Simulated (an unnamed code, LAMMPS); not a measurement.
# Which site? K in place of Na in glassy 63SiO2-14B2O3-11Na2O-11CaO (mol %) (111 atoms), part 2 of 3

Aim: make K in place of Na at several sites of glassy 63SiO2-14B2O3-11Na2O-11CaO (mol %) (111 atoms), relax each, and compare their energies.

unnamed code; Kohn-Sham DFT, LDA, PAW (set soft_2), plane waves.

The cell: 22 Si, 10 B, 8 Na, 4 Ca and 67 O. The quench rate of 1000 K/ps is orders of magnitude faster than experiment. The starting topology of bonds comes from the classical model. The Brillouin zone is sampled at Γ only, in a cell whose shortest periodic width is 11 Å.

So far. Step 2 (Single point at the start): The r.m.s. force at the start is 1.1 eV/Å. Step 3 (Relaxation): The relaxation converged after 25 steps, 11.7 eV below its start, with a largest force component of 0.041 eV/Å.

### Step 4. Single point at the relaxed geometry

One more single point at the end of the walk gives the fuller output and checks the residual forces.

File input.yaml:

```yaml
crystal:
  lattice:
    - [11.33623, 0.0, 0.0]
    - [0.0, 11.33623, 0.0]
    - [0.0, 0.0, 11.33623]
  atoms:
    - { symbol: Si, position: [0.28071, 0.40071, 0.90767] }
    - { symbol: Si, position: [0.66893, 0.10953, 0.54596] }
    - { symbol: Si, position: [0.15939, 0.81988, 0.30322] }
    - { symbol: Si, position: [0.09727, 0.64611, 0.63547] }
    - { symbol: Si, position: [0.43524, 0.9039, 0.91095] }
    - { symbol: Si, position: [0.81125, 0.77539, 0.30937] }
    [... 99 atom lines left out ...]
    - { symbol: O, position: [0.55356, 0.83828, 0.55787] }
    - { symbol: O, position: [0.94283, 0.10386, 0.40064] }
    - { symbol: O, position: [0.1021, 0.74589, 0.40929] }
    - { symbol: O, position: [0.5688, 0.03365, 0.6084] }
    - { symbol: O, position: [0.29464, 0.94638, 0.91329] }
    - { symbol: O, position: [0.40408, 0.61325, 0.11274] }
kpoints:
  mp_grid: { grid: [1, 1, 1] }
hamiltonian:
  xc: lda
scf:
  occupations: { method: fixed }
output:
  forces: true
  stress: true
  populations: true
  dos:
    method: { smearing: { sigma: 0.1 } }
    de: 0.1
    projected: { site_lists: { B: [B], Ca: [Ca], Na: [Na], O: [O], Si: [Si] } }
  eigenvalues: true
  write_density: true
  write_potential: true
  volumetric_format: npy
  elf: true
```

Run with:

```
dft run input.yaml --threads 4 --pin off --max-ram 8192MiB --backend cpu --events-out ev --progress --plain --runs-dir out
```

Numbers of over 12 decimals in the logs are rounded to 6 here.

Output:

```text
[...]
Crystal: 111 atoms, lattice volume = 1456.820 Å³
Basis set: ecut = 420 eV, 28425 PW (Γ)
Bands: 427, of which v1, the nominal top of the filled ones, is band 316 counted from 1 (315 counted from 0)
Symmetry: 1 space group operations
[...]
k-points: 1
[...]
SCF iter   1: F=—  HF=-71038.290689 eV  |F-HF|=—  |Δ(HF+E_count)|=         —  Δρ=1.29e-2  dr2=2.22e0  ethr=1.77e-3  ⟨swp⟩=4.0  Hψ=1634  notcnv=0  defer=109
[...]
SCF iter  10: F=-71037.605842 eV  HF=-71037.605842 eV  |F-HF|=8.96e-9  |Δ(HF+E_count)|=   1.21e-7  Δρ=2.28e-6  dr2=7.48e-8  ethr=1.58e-11  ⟨swp⟩=25.0  Hψ=4288  notcnv=0
SCF 1 converged in 10 iterations: F = -71037.605842 eV  dr2 = 7.48e-8
[...]
SCF converged after 10 iterations
Free energy (F): -71037.605842 eV
[...]
Internal energy: -71037.605842 eV  (E = F + TS)
E sigma→0 (E₀):  -71037.605842 eV
Fermi energy:    3.203994 eV
[...]
--- Forces (eV/Å), atoms counted from 1 ---
  atom   1  Si    -0.01715148     0.01013109    -0.00507268
  atom   2  Si    -0.03246754    -0.00183393    -0.01189084
  atom   3  Si    -0.00954805     0.02091918     0.00319816
  atom   4  Si     0.00372750     0.00341130    -0.00502412
  atom   5  Si     0.01690396     0.00647221    -0.01083844
  atom   6  Si     0.01058465    -0.01007766    -0.00052811
  atom   7  Si     0.00247148     0.00842210    -0.00376679
  atom   8  Si     0.00086043    -0.00589456    -0.00117282
  atom   9  Si     0.01707023     0.00917119     0.00675072
  atom  10  Si     0.01322221     0.00796728    -0.00977545
  atom  11  Si    -0.00406838    -0.00623300    -0.00758881
  atom  12  Si     0.00809618    -0.02655129     0.01900953
  atom  13  Si    -0.00818462     0.00720261    -0.00494716
  atom  14  Si     0.01388652    -0.00902194    -0.01311768
[...]
atom 110  O     -0.01563083     0.00699569     0.00267975
  atom 111  O      0.00977223     0.00210197    -0.00247637
  max |Σ_I F_I| component: 2.38e-4 eV/Å
--- Stress (GPa, compression-positive) ---
       -3.204543      -0.142151       0.441437
       -0.142151      -0.076268       0.549152
        0.441437       0.549152      -2.113968
  P = ⅓ Tr σ = -1.7983 GPa (-17.983 kbar)
--- Band table (eV) ---
[...]
--- Löwdin populations: 111 sites ---
  site symbol       q [e]
     0     Si      2.3425
     1     Si      2.3592
     2     Si      2.3241
[...]
110      O      6.6058
  spilling = 0.011740 (of n_electrons = 632.000000)
```

Wall time 27 s (4 threads of Arm Neoverse V2, shared host); peak memory 1.7 GiB.

Read from the output:

* free energy: -71037.6058 eV
* free energy per atom: -639.9784 eV/atom
* SCF cycles: 10
* pressure: -1.798 GPa
* r.m.s. force component: 0.00941 eV/Å
* longest force: 0.04292 eV/Å
* Fermi energy: 3.204 eV
* gap (highest filled to lowest empty level): 3.684 eV
* spilling of the projection: 0.01174

Löwdin charges by element and coordination (they lack the spilled electrons, 0.067 e an atom on average):

```
element  coordination  atoms  mean charge (e)  spread   least    most
      B           all     10            0.571  0.0425   0.506   0.623
      B             3      6            0.600  0.0283   0.542   0.623
      B             4      4            0.528  0.0152   0.506   0.543
     Ca           all      4             1.78  0.0132    1.76    1.80
     Ca             5      2             1.77  0.0085    1.76    1.78
     Ca             6      2             1.79  0.0085    1.78    1.80
     Na           all      8            0.809  0.0142   0.788   0.824
     Na             3      1            0.824       0   0.824   0.824
     Na             4      5            0.808  0.0129   0.789   0.823
     Na             5      2            0.804  0.0158   0.788   0.820
      O           all     67           -0.728   0.132   -1.01  -0.547
      O             2     30           -0.673   0.110  -0.963  -0.547
      O             3     30           -0.742   0.112  -0.970  -0.574
      O             4      7           -0.911   0.115   -1.01  -0.681
     Si           all     22             1.68  0.0436    1.57    1.74
     Si             4     21             1.68  0.0447    1.57    1.74
     Si             5      1             1.68       0    1.68    1.68
```

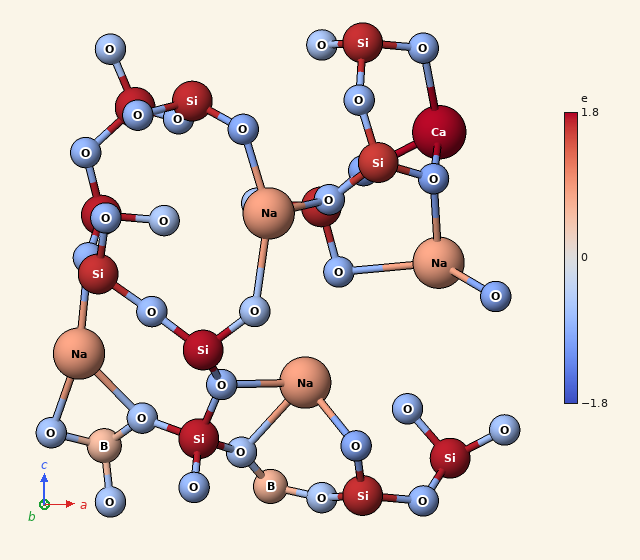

Atoms coloured by Löwdin charge. Drawn is a slice 4 Å thick, seen along the normal of the ac plane.

States in the cell by windows of 1 eV, zero at the Fermi level; the larger projections on atomic orbitals stand beside the total:

| from (eV) | to (eV) | total | O p | Si p |
| --- | --- | --- | --- | --- |
| -14 | -11 | 0.0 | 0.0 | 0.0 |
| -11 | -10 | 4.0 | 2.7 | 0.1 |
| -10 | -9 | 17.1 | 11.6 | 0.7 |
| -9 | -8 | 19.3 | 13.4 | 1.5 |
| -8 | -7 | 26.2 | 18.9 | 3.1 |
| -7 | -6 | 34.8 | 25.8 | 4.8 |
| -6 | -5 | 25.1 | 18.9 | 2.1 |
| -5 | -4 | 45.0 | 36.5 | 3.1 |
| -4 | -3 | 66.2 | 58.4 | 2.6 |
| -3 | -2 | 75.1 | 70.0 | 1.5 |
| -2 | -1 | 61.6 | 58.5 | 1.0 |
| -1 | 0 | 26.6 | 25.3 | 0.4 |
| 0 | 1 | 0.9 | 0.9 | 0.0 |
| 1 | 3 | 0.0 | 0.0 | 0.0 |
| 3 | 4 | 2.0 | 0.0 | 0.0 |
| 4 | 5 | 2.6 | 0.2 | 0.1 |

With fixed occupations the program's Fermi level is the highest filled level; weight inside the gap is the broadening of levels at its edges.

Between -26 and -14 eV lie 206 more states.

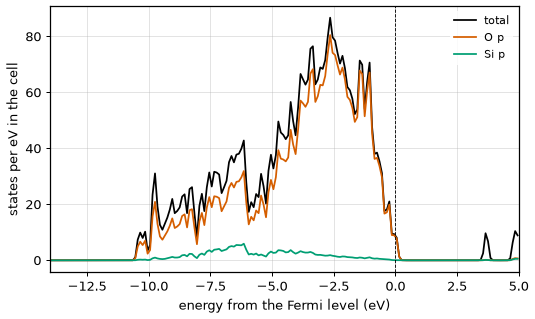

Total and projected density of states, with the broadening of the input.

The levels nearest the highest filled one (over half full), pooled over k-points and spins:

```
level less the highest filled one (eV)  occupation
                                -0.588           2
                                -0.554           2
                                -0.410           2
                                -0.275           2
                                -0.235           2
                                     0           2
                                  3.68           0
                                  4.83           0
                                  5.04           0
                                  5.13           0
                                  5.29           0
                                  5.35           0
```

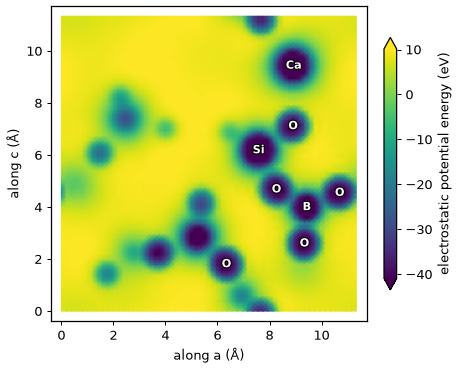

Electrostatic potential energy in the ac plane at fractional y = 0.097, with atoms of Si and B and Ca and O within 0.2 Å of it. With pseudopotentials it is smooth inside the atoms' cores, unlike the true potential.

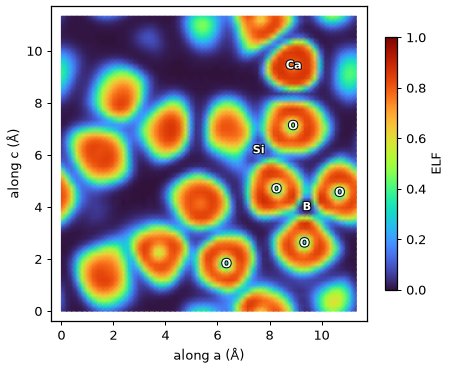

ELF in the ac plane at fractional y = 0.097, with atoms of Si and B and Ca and O within 0.2 Å of it. It is the smooth field of the valence electrons, not physical close to the nuclei.

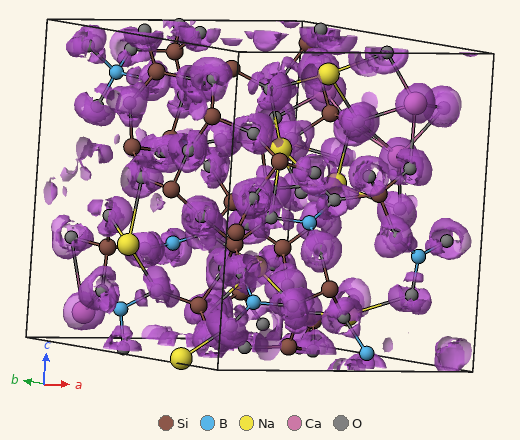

Surface of ELF = 0.81.

The highest filled and lowest empty levels differ by 3.68 eV (at Γ alone); a local or semilocal functional tends to put such gaps too low. In a disordered cell it changes from sample to sample, and tail or defect levels can set it. Mean Löwdin charges: B +0.57, Ca +1.78, Na +0.81, O -0.73, Si +1.68 e (they miss 1.2 % of the electrons, so they add up to more than the cell's charge).

### Step 5. K on a site of Na, site Na34

The site has 3 bonded neighbours (O3) at 2.29 Å on average, by cutoffs that count no bonds between two metal atoms or like ions. The change is made in the relaxed cell and the atoms are relaxed again, with spin allowed.

File input.yaml:

```yaml
crystal:
  lattice:
    - [11.33623, 0.0, 0.0]
    - [0.0, 11.33623, 0.0]
    - [0.0, 0.0, 11.33623]
  atoms:
    [... atom lines 1 to 30 left out ...]
    - { symbol: B, position: [0.41712, 0.8236, 0.31675] }
    - { symbol: B, position: [0.83146, 0.09741, 0.35224] }
    - { symbol: Na, position: [0.5403, 0.24191, 0.90909] }
    - { symbol: K, position: [0.02727, 0.22683, 0.01299], spin: 0.6 }
    - { symbol: Na, position: [0.44467, 0.3353, 0.66421] }
    - { symbol: Na, position: [0.54002, 0.54625, 0.27158] }
    - { symbol: Na, position: [0.6867, 0.25287, 0.15102] }
    [... atom lines 38 to 111 left out ...]
magnetization:
  spin_polarized: true
kpoints:
  mp_grid: { grid: [1, 1, 1] }
hamiltonian:
  xc: lda
scf:
  occupations: { method: fermi_dirac, width: 0.025 }
  lower_state_search: "off"
output:
  forces: true
  eigenvalues: true
relax:
  f_tol: 0.05
  max_steps: 90
```

Output:

```text
[...]
Crystal: 111 atoms, lattice volume = 1456.820 Å³
Basis set: ecut = 420 eV, 28425 PW (Γ)
Bands: 429, of which v1, the nominal top of the filled ones, is band 316 counted from 1 (315 counted from 0)
Symmetry: 1 space group operations
[...]
k-points: 1
[...]
Starting moments: Σ|m| = 2.4 μB on 4 of 111 sites
[...]
SCF iter   1: F=—  HF=-71132.373202 eV  |F-HF|=—  |Δ(HF+E_count)|=         —  Δρ=5.29e-2 (↑4.96e-2 ↓5.29e-2)  dr2=2.34e2  dr2_m=8.94e-1  M=0.001 μB ∫|m|=0.388 μB  β_m=0.30  ethr=3.10e-3  ⟨swp⟩=9.0  Hψ=4373  notcnv=0  defer=178
[...]
spin=Collinear: Resta preconditioning applied to the charge; magnetization (m = ρ↑ − ρ↓) channel mixes plain (no charge-response kernel on spin).
SCF iter   2: F=—  HF=-71090.701313 eV  |F-HF|=—  |Δ(HF+E_count)|=    4.17e1  Δρ=3.01e-2 (↑2.84e-2 ↓3.01e-2)  dr2=6.21e1  dr2_m=4.73e-1  M=0.000 μB ∫|m|=0.298 μB  β_m=0.30  ethr=3.10e-3  ⟨swp⟩=4.0  Hψ=1646  notcnv=0  defer=206
[...]
SCF iter   7: F=—  HF=-71067.023157 eV  |F-HF|=—  |Δ(HF+E_count)|=   7.80e-3  Δρ=1.51e-3 (↑1.49e-3 ↓1.51e-3)  dr2=2.28e-2  dr2_m=2.34e-2  M=0.000 μB ∫|m|=0.086 μB  β_m=0.30  ethr=1.76e-5  ⟨swp⟩=3.0  Hψ=1272  notcnv=0  defer=218
[...]
spin-set hold released at iteration 7 (site moments contracting): the magnetisation degrees of freedom join the quasi-Newton model from the next iteration; the mixer history was flushed
SCF iter   8: F=—  HF=-71067.024892 eV  |F-HF|=—  |Δ(HF+E_count)|=   1.73e-3  Δρ=1.12e-3 (↑1.09e-3 ↓1.12e-3)  dr2=1.25e-2  dr2_m=1.32e-2  M=0.000 μB ∫|m|=0.066 μB  β_m=0.65  ethr=3.61e-6  ⟨swp⟩=2.0  Hψ=990  notcnv=0  defer=218
[...]
SCF iter  13: F=-71067.036698 eV  HF=-71067.036697 eV  |F-HF|=1.18e-6  |Δ(HF+E_count)|=   1.91e-6  Δρ=6.56e-6 (↑6.46e-6 ↓6.56e-6)  dr2=2.07e-6  dr2_m=2.54e-7  M=0.000 μB ∫|m|=0.000 μB  ethr=3.85e-9  ⟨swp⟩=3.0  Hψ=2710  notcnv=0
WARN: the starting moments were not kept: the SCF closed with an absolute magnetisation of 4.3e-4 μB, where they sum to 2.4 μB in size (4 sites). That is at most 0.1 of that sum. Measured as dr2_m measures the in/out step, that magnetisation stands 3.7e-8 eV from none, [...]
SCF 1 converged in 13 iterations: F = -71067.036698 eV  dr2 = 2.07e-6
[...]
relax step   1: F+E_penalty+E_count = -71067.03669844 eV  Δ(F+E_penalty+E_count) = +0.000e0 eV  max|allowed force component| = 2.308e0 eV/Å  Δτ_max = 0.0000 Å  (13 SCF iters, dr2 threshold 6.25e-5 eV, accepted)
[... from here on, the SCF cycles and remarks between the steps are left out ...]
relax step   2: F+E_penalty+E_count = -71067.48179921 eV  Δ(F+E_penalty+E_count) = -4.451e-1 eV  max|allowed force component| = 9.830e-1 eV/Å  Δτ_max = 0.1949 Å  (5 SCF iters, dr2 threshold 1.00e-4 eV, accepted)
relax step   3: F+E_penalty+E_count = -71067.63618140 eV  Δ(F+E_penalty+E_count) = -1.544e-1 eV  max|allowed force component| = 2.584e-1 eV/Å  Δτ_max = 0.1949 Å  (6 SCF iters, dr2 threshold 6.04e-5 eV, accepted)
relax step   4: F+E_penalty+E_count = -71067.66977266 eV  Δ(F+E_penalty+E_count) = -3.359e-2 eV  max|allowed force component| = 2.917e-1 eV/Å  Δτ_max = 0.1685 Å  (7 SCF iters, dr2 threshold 4.61e-6 eV, accepted)
relax step   5: F+E_penalty+E_count = -71067.67648361 eV  Δ(F+E_penalty+E_count) = -6.711e-3 eV  max|allowed force component| = 1.728e-1 eV/Å  Δτ_max = 0.0408 Å  (6 SCF iters, dr2 threshold 5.88e-6 eV, accepted)
relax step   6: F+E_penalty+E_count = -71067.60006252 eV  Δ(F+E_penalty+E_count) = +7.642e-2 eV  max|allowed force component| = 9.785e-1 eV/Å  Δτ_max = 0.2000 Å  (7 SCF iters, dr2 threshold 1.05e-5 eV, rejected (line search))
relax step   7: F+E_penalty+E_count = -71067.68328867 eV  Δ(F+E_penalty+E_count) = -6.805e-3 eV  max|allowed force component| = 6.785e-2 eV/Å  Δτ_max = 0.0486 Å  (10 SCF iters, accepted)
relax step   8: F+E_penalty+E_count = -71067.68422507 eV  Δ(F+E_penalty+E_count) = -9.364e-4 eV  max|allowed force component| = 6.104e-2 eV/Å  Δτ_max = 0.0141 Å  (7 SCF iters, accepted)
relax step   9: F+E_penalty+E_count = -71067.68607017 eV  Δ(F+E_penalty+E_count) = -1.845e-3 eV  max|allowed force component| = 3.190e-2 eV/Å  Δτ_max = 0.0467 Å  (8 SCF iters, accepted)
SCF converged after 8 iterations
Magnetization: 0.0000 μB (316.0000 up, 316.0000 down)
Absolute magnetization: 0.0000 μB (∫|ρ↑−ρ↓|, with the PAW one-centre terms)
[...]
Per-site moments (μB) at R_I (Å): [(1.7563486649900689e-10, 0.643144), (-4.3394956090123524e-10, 0.656205), (7.540772371622176e-11, 0.659352), (-2.857759399200325e-10, 0.655981), (-3.1333736276649083e-10, [...]
Free energy (F): -71067.686070 eV
[...]
Internal energy: -71067.686070 eV  (E = F + TS)
E sigma→0 (E₀):  -71067.686070 eV
Fermi energy:    5.115942 eV
[...]
--- Forces (eV/Å), atoms counted from 1 ---
  atom   1  Si     0.00209781     0.01004700     0.00810421
  atom   2  Si     0.01368937    -0.00603946     0.00709036
  atom   3  Si    -0.00320223    -0.00379651     0.01274111
  atom   4  Si     0.00649637     0.00765999    -0.01006981
  atom   5  Si     0.00265868    -0.00086866     0.01179172
  atom   6  Si    -0.00035793     0.00169077     0.00215907
  atom   7  Si     0.02712248     0.00109875     0.00068658
  atom   8  Si    -0.00017698    -0.00857518    -0.00577621
  atom   9  Si     0.03189474    -0.00160256     0.00296047
  atom  10  Si     0.02269540    -0.00733468    -0.01194904
  atom  11  Si     0.00700578     0.01048377     0.00268461
  atom  12  Si     0.00211641    -0.01397831     0.00159331
  atom  13  Si     0.02149540     0.03157903    -0.03063807
  atom  14  Si     0.00436820    -0.00541899    -0.00815510
[...]
atom 110  O      0.00141639    -0.00497470    -0.00822028
  atom 111  O      0.00373685    -0.00258360    -0.00344054
  max |Σ_I F_I| component: 7.64e-5 eV/Å
--- Band table (eV) ---
[...]
--- Relaxed structure (9 steps of the walk, 8 accepted, 0 SCFs on fresh bases) ---
  F+E_penalty+E_count = -71067.68607017 eV   max|allowed force component| = 3.190e-2 eV/Å
  atoms:
    - { symbol: Si, position: [0.278748, 0.399778, 0.907355] }
    - { symbol: Si, position: [0.669744, 0.108536, 0.544184] }
    - { symbol: Si, position: [0.160720, 0.819785, 0.302486] }
    - { symbol: Si, position: [0.097316, 0.646312, 0.635448] }
[...]
- { symbol: O, position: [0.404604, 0.611937, 0.111038] }
```

It took 5.9 min on 4 threads; peak memory 3.1 GiB.

The program notes that starting moments were not kept.

The relaxation converged after 9 steps, 0.649 eV below its start, with a largest force component of 0.032 eV/Å.

Local excerpt of 15 atoms (numbers count through the whole input) about the K atom, after relaxation; x, y, z are measured from there.

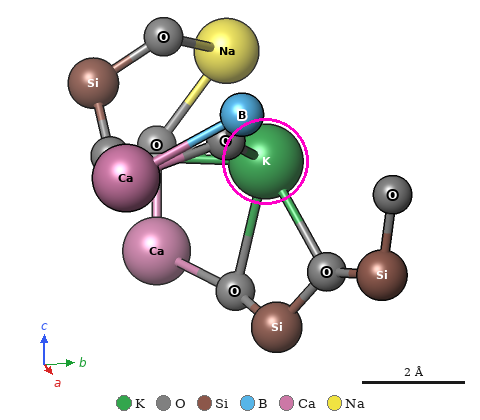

The atoms of the table, within 4.0 Å (arrows a, b, c point along x, y, z); some may hide others; the central atom is ringed.

```
atom      x      y      z  distance (Å)  bonds
 K34   0.00   0.00   0.00          0.00      4
 O69   1.84  -1.19   1.01          2.42      3
 O58   1.82   0.84  -1.79          2.69      3
 O47  -0.24  -0.56  -2.68          2.75      4
 O98  -0.79  -2.95   0.06          3.06      3
Si13   1.24  -0.05  -3.04          3.28      4
 O63  -1.89  -1.65   2.11          3.28      3
 B27   2.86  -1.09   1.82          3.56      3
Ca42  -2.34  -1.69  -2.38          3.74      5
Na37  -3.53  -0.04   1.27          3.75      4
 O49   3.31   1.84   0.14          3.79      2
 Si8  -1.96  -3.04   1.23          3.82      4
 O64  -3.55  -1.43  -0.58          3.87      4
 Si1   3.25   1.64  -1.51          3.94      4
Ca41   2.22  -3.28   0.48          3.99      6
```

The column of bonds counts only the pairs O-Si within 2.12 Å, O-B within 1.83 Å, O-Na within 2.73 Å, O-Ca within 2.83 Å, O-K within 3.15 Å; other neighbours, such as metal atoms beside each other in a compound, aren't counted, and periodic images can show an atom twice.

The largest move is 0.60 Å, by K34.

### Step 6. K on a site of Na, site Na39

The site has 5 bonded neighbours (O5) at 2.51 Å on average. 

Input and log are left out; they have the form of those shown for this kind of step.

Elapsed: 5.8 min, on 4 threads of Arm Neoverse V2, shared host; peak memory 2.9 GiB.

The relaxation converged after 10 steps, 0.288 eV below its start, with a largest force component of 0.040 eV/Å.

Local excerpt of 14 atoms (numbers count through the whole input) about the K atom, after relaxation; x, y, z are measured from there.

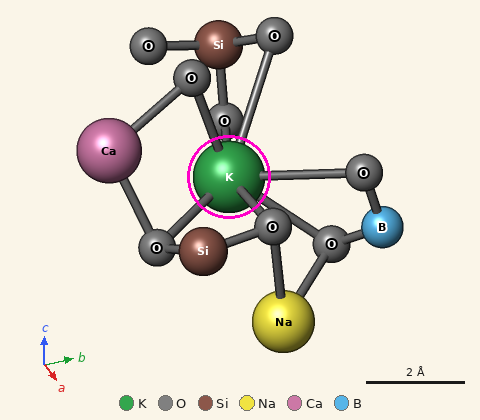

The atoms of the table, within 3.4 Å (arrows a, b, c point along x, y, z); some may hide others; the central atom is ringed.

| atom | x | y | z | distance (Å) | bonds |
| --- | --- | --- | --- | --- | --- |
| K39 | 0.00 | 0.00 | 0.00 | 0.00 | 7 |
| O50 | 0.98 | 1.92 | -1.43 | 2.58 | 4 |
| O66 | -2.47 | 0.87 | -0.16 | 2.62 | 3 |
| O78 | -0.02 | -0.86 | 2.49 | 2.64 | 4 |
| O89 | 1.52 | -2.17 | -0.46 | 2.69 | 3 |
| O75 | 2.75 | -0.10 | 0.31 | 2.77 | 4 |
| O99 | 2.02 | 2.19 | 0.77 | 3.07 | 4 |
| O51 | -1.55 | 1.56 | 2.22 | 3.13 | 3 |
| Si11 | -2.74 | 0.80 | 1.51 | 3.24 | 4 |
| O100 | -2.60 | -0.81 | 1.86 | 3.30 | 3 |
| Na40 | 2.62 | 0.23 | -2.07 | 3.34 | 5 |
| Ca43 | 0.63 | -2.93 | 1.50 | 3.35 | 6 |
| B28 | 1.99 | 2.63 | -0.61 | 3.36 | 4 |
| Si21 | 2.91 | -1.71 | 0.11 | 3.38 | 4 |

The column of bonds counts only the pairs O-Si within 2.08 Å, O-B within 1.83 Å, O-Na within 2.73 Å, O-Ca within 2.83 Å, O-K within 3.15 Å; other neighbours, such as metal atoms beside each other in a compound, aren't counted, and periodic images can show an atom twice.

The largest move is 0.26 Å, by K39.

### Step 7. K on a site of Na, site Na36

The site has 4 bonded neighbours (O4) at 2.37 Å on average. 

Input and log are left out; they have the form of those shown for this kind of step.

Elapsed: 6.2 min, on 4 threads of Arm Neoverse V2, shared host; peak memory 3.1 GiB.

The relaxation converged after 9 steps, 0.523 eV below its start, with a largest force component of 0.029 eV/Å.

[end of part 2 of 3]

[Logs are printed without paths, hosts, clocks, repeated set-up lines and the standing remarks that a program may print on its own settings, such as how far it seeks lower states.]

[Hosts, paths, dates, database ids (printed as entryN), source tags and the programs' standing remarks are cut or masked in the printed files.]
